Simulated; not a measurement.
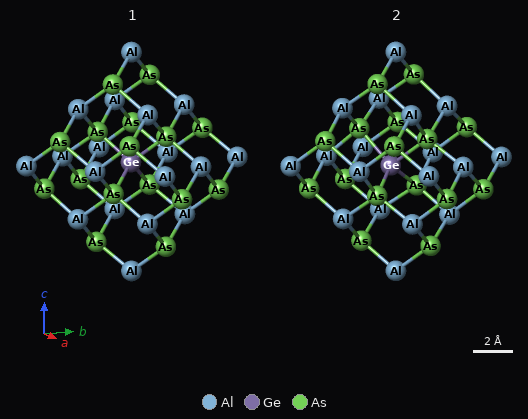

Two geometries of a defect cell of composition Al$_{31}$GeAs$_{32}$ (cell charge −1), drawn at one scale. One is the start of a relaxation, the other its converged end. A ball-and-stick model of the atoms within 5.8 Å of the atom that moves most (axes of the cell of the calculation (origin shifted)), seen slightly off an axis.

Method: DFT, PBEsol, PAW, plane waves. Set-up: plane-wave cutoff 420 eV; k-point mesh 1 × 1 × 1; mesh shifted by (0.25, 0.25, 0.25); no spin polarisation; atoms relaxed in a fixed cell; force threshold 0.03 eV/Å; at most 80 steps.

Which one is relaxed?

Answer. Structure 2 is the relaxed one. Over 4 geometry steps the energy falls by 0.655 eV per cell of the calculation. The largest force component goes from 0.92 to 0.018 eV/Å. The largest move is that of the Ge atom, 0.31 Å along [−1 −1 −1]. Largest moves by element: Ge 0.31 Å, As 0.23 Å, Al 0.11 Å. The cell doesn't change. Some distances before and after: As–Ge 2.409 → 2.562 Å, As–Ge 2.440 → 2.562 Å, As–Ge 2.522 → 2.600 Å, Al–As 2.476 → 2.403 Å. Among the angles between lasting bonds that change: Al–As–Ge 109.0° → 96.3°, As–Ge–As 109.0° → 100.1°, As–Ge–As 108.1° → 100.0°.

Limits of the set-up: the cell is charged, on a uniform background, and energies carry no finite-size correction.

Time and hardware: the PBEsol relaxation behind this (64 atoms in its input) needed 7.9 s (wall time) on one NVIDIA GB300 GPU, with 8 threads of Arm Neoverse V2. Launch command: `dft run in.yaml --threads 8 --pin off --max-ram 118750MiB --runs-dir r --events-out ev --progress --plain --backend cuda --devices 0,`. The host was shared, so the time is rough. The program was a development build.
